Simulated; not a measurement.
# How the atoms of W₂C vibrate

A single layer of W₂C with a hexagonal cell, 2.6 Å from its lowest to its highest nuclei. The arrows show how the atoms move in three of the vibrations at the zone centre; half a period later all arrows turn round. Modes computed with PBE by linear response (a plane-wave cutoff of 420 eV and 18 × 18 × 1 k-points).

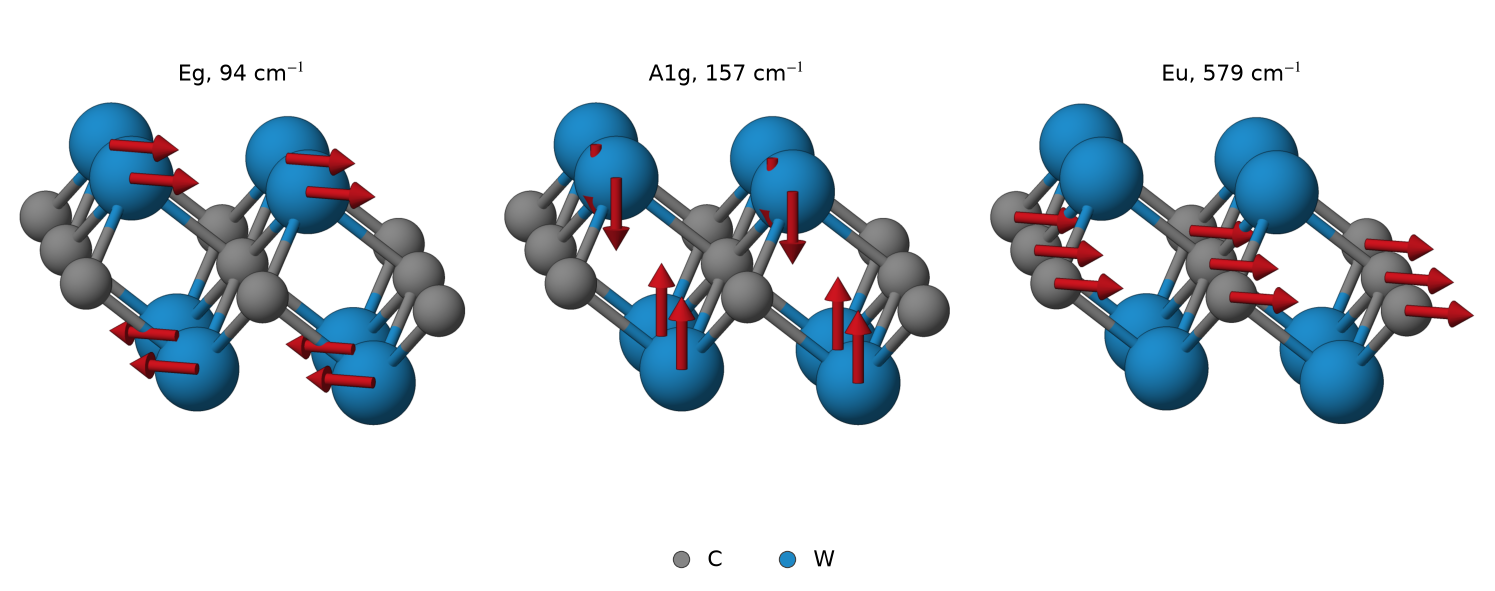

- The Eg mode at 94 cm⁻¹ is twofold, so the motion can also point elsewhere; in it the C atom stays at rest and the W atoms move.
- The A1g mode at 157 cm⁻¹: only W atoms move.
- The Eu mode at 579 cm⁻¹ is twofold, so the motion can also point elsewhere; in it C has 97 % of the kinetic energy.

Measured cost: 73 s on 4 threads of Arm Neoverse V2, shared host (DFPT phonons, PBE, W2C, 3 atoms, k-mesh 18×18×1, cutoff 420 eV).
